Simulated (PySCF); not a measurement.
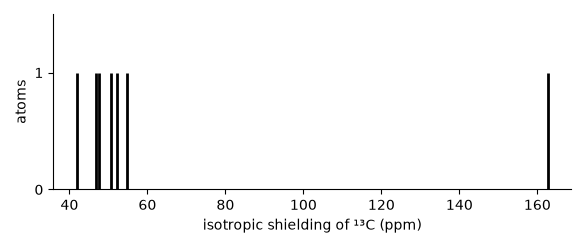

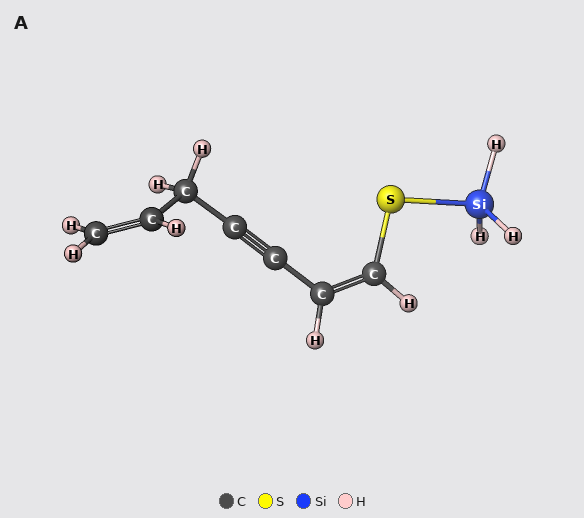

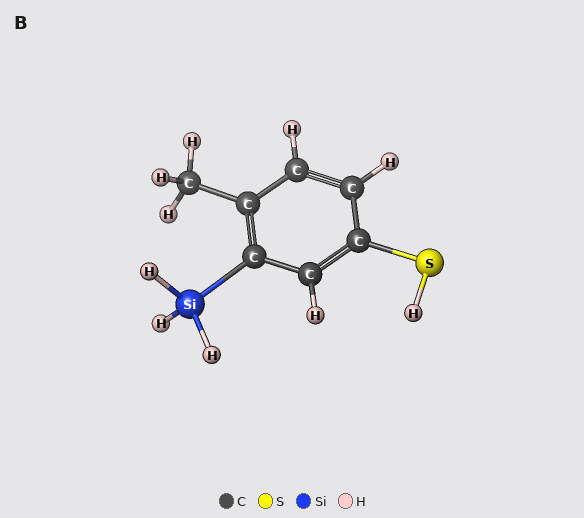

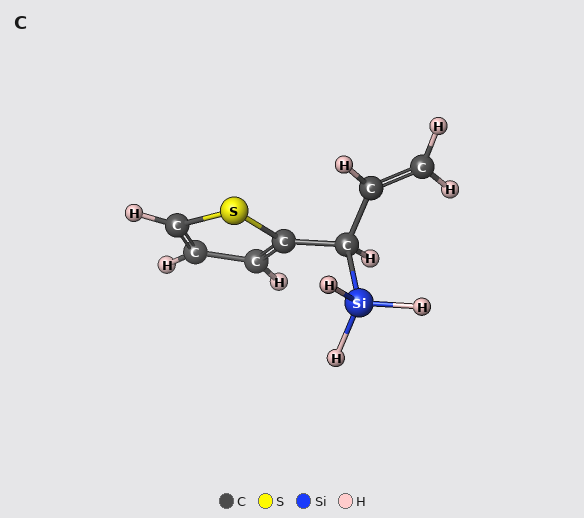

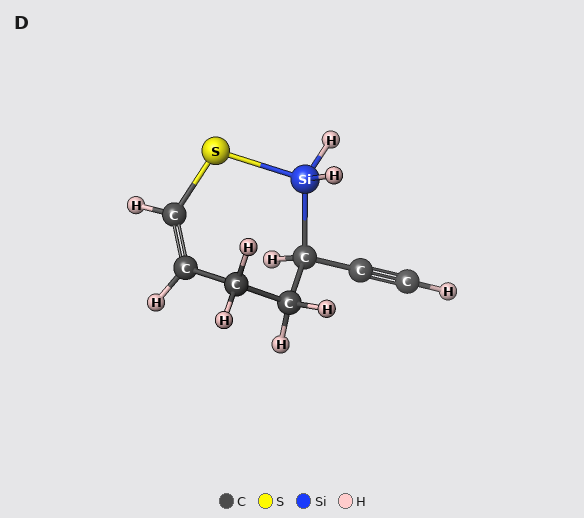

The sticks are computed shieldings of one of the molecules, for one fixed geometry (GFN2-xTB) with near-equal lines merged to their mean. Low shielding means a high chemical shift. Method: GIAO PBE0/pcSseg-1 NMR shielding, non-relativistic, gas phase (PySCF 2.14.0).

> Which molecule gives this pattern?

B, `Cc1ccc(S)cc1[SiH3]`. Its 7 C atoms give lines at 41.9, 46.8, 47.7, 50.6, 52.2, 54.9, 162.6 ppm.

The geometry is semi-empirical. Around Si such bond lengths and angles can be off by a tenth of an ångström or more and by several degrees, and values that hang on the shape move with them.

Run times: 4 timed runs behind this (PBE0/pcSseg-1 NMR shielding; inputs of 19 atoms) took 80 to 84 s of wall time each, on one thread of Arm Neoverse N1. The hosts were shared with other jobs, which can slow a run.
